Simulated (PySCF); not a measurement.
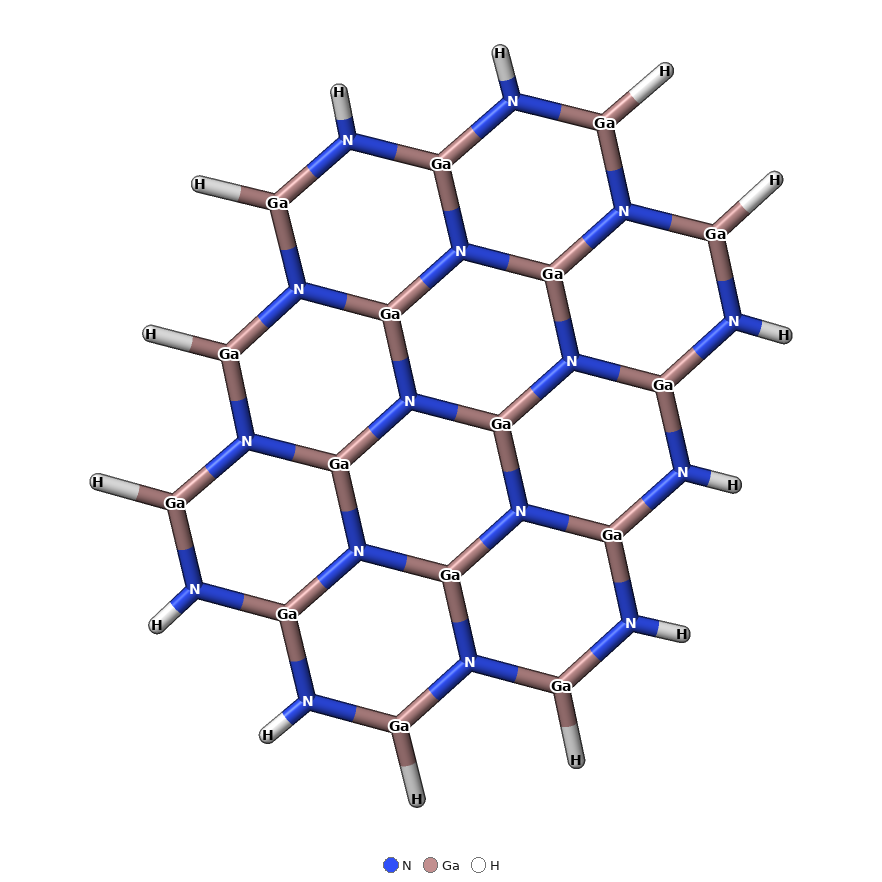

The geometry was computed by an optimisation with GFN2-xTB. No frequency run is at hand to confirm it as a minimum. Method: PBE/def2-SVP, gas phase (PySCF 2.14.0). Excitations: vertical, linear response.

Estimate the HOMO energy (Kohn–Sham orbital).

−5.36 eV.

Estimate the LUMO energy (Kohn–Sham orbital).

−1.99 eV.

Estimate the dipole moment.

1.08 D.

Estimate the lowest vertical singlet excitation.

3.39 eV.

The geometry is semi-empirical. Around Ga such bond lengths and angles can be off by a tenth of an ångström or more and by several degrees, and values that hang on the shape move with them.

The TDDFT PBE/def2-SVP run behind this (46 atoms in its input) needed 2.8 min of wall time on 4 threads of Arm Neoverse N1, with a peak memory of 3.2 GiB. The host was shared with other jobs, which can slow a run.
